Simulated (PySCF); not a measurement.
# Run report: Ne, atomic calculation

- system: Ne, configuration 1s2 2s2 2p5 3s1, multiplicity 1.
- method: unrestricted HSE06, aug-cc-pCVTZ-DK plus 1 even-tempered diffuse shell per l, spin-free X2C-1e, Gaussian nucleus (PySCF)

## Input
```python
from pyscf import gto, scf, dft, mp, cc
import basis_set_exchange as bse
mol = gto.M(atom="Ne 0 0 0", charge=0, spin=0, symmetry="D2h",
            basis=gto.basis.parse(bse.get_basis("aug-cc-pCVTZ-DK", elements=["Ne"], fmt="nwchem", augment_diffuse=1)),
            nucmod="G")
mf = dft.UKS(mol, xc="HSE06").sfx2c1e()
mf.irrep_nelec = {'Ag': (2, 3), 'B1u': (1, 1), 'B2u': (1, 1), 'B3u': (1, 0)}
mf.kernel()
```

The script is an equivalent of what the driver set up; the driver started from orbitals of its own, so the log can be shorter than this script's would be, and it computed the properties (radii, ⟨L²⟩, response) afterwards. It held the occupations shell by shell, which the script's counts by irreducible representation don't always enforce.

Hardware: 1 CPU thread, shared host.

## Output (extracts)
```
damping factor = 0
level_shift factor = 0
DIIS = <class 'pyscf.scf.diis.CDIIS'>
diis_start_cycle = 1
diis_space = 10
diis_damp = 0
SCF conv_tol = 1e-09
SCF conv_tol_grad = None
number electrons alpha = 5  beta = 5
XC functionals = HSE06
    J. Heyd, G. E. Scuseria, and M. Ernzerhof.,  J. Chem. Phys. 118, 8207 (2003)
    J. Heyd, G. E. Scuseria, and M. Ernzerhof.,  J. Chem. Phys. 124, 219906 (2006)
    A. V. Krukau, O. A. Vydrov, A. F. Izmaylov, and G. E. Scuseria.,  J. Chem. Phys. 125, 224106 (2006)
cycle= 1 E= -128.403874981578  delta_E= -0.00697  |g|= 0.0152  |ddm|= 0.15
cycle= 2 E= -128.403927557761  delta_E= -5.26e-05  |g|= 0.00574  |ddm|= 0.0341
cycle= 3 E= -128.403932065873  delta_E= -4.51e-06  |g|= 0.00266  |ddm|= 0.00821
cycle= 4 E= -128.403933419159  delta_E= -1.35e-06  |g|= 0.000105  |ddm|= 0.00309
cycle= 5 E= -128.403933427308  delta_E= -8.15e-09  |g|= 1.38e-05  |ddm|= 0.000408
cycle= 6 E= -128.403933427618  delta_E= -3.1e-10  |g|= 1.29e-06  |ddm|= 6.44e-05
converged SCF energy = -128.403933427618  <S^2> = 1.0013682  2S+1 = 2.2372914
```

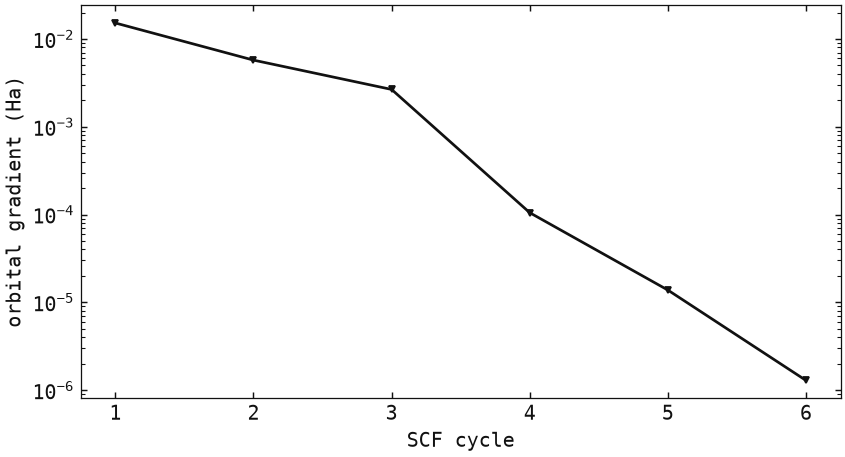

Figure 1. Convergence: orbital gradient against the SCF cycle. The residual falls at every step. It goes from 0.015 to 1.3×10⁻⁶ in 6 steps.

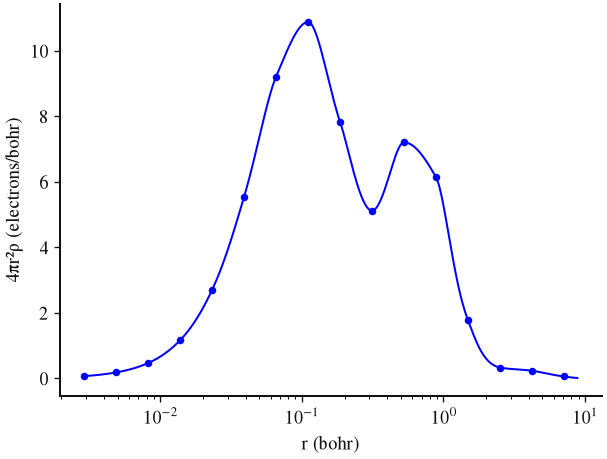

Figure 2. Spherically averaged radial density 4πr²ρ of the mean field; markers are the stored points, which are sparse, and the line is a monotone interpolation between them. The largest stored value is 10.9 electrons/bohr at r = 0.11 bohr. Root-mean-square radii of the shells: 1s 0.183, 2s 0.950, 2p 1.01, 3s 4.60 bohr.

## Key numbers

- outcome: converged
- total energy: −128.403933 hartree
- ⟨S²⟩: 1.001
- ⟨L²⟩: 2.01
- SCF iterations: 6
- CPU time: 2.3 s (integrals apart)

## Notes

The driver held the occupations shell by shell, and empty p levels lie below the filled 3s. This is not the ground configuration of the species. ⟨S²⟩ is 1.00 where a pure state of this multiplicity has 0.00, so the determinant is spin-contaminated.
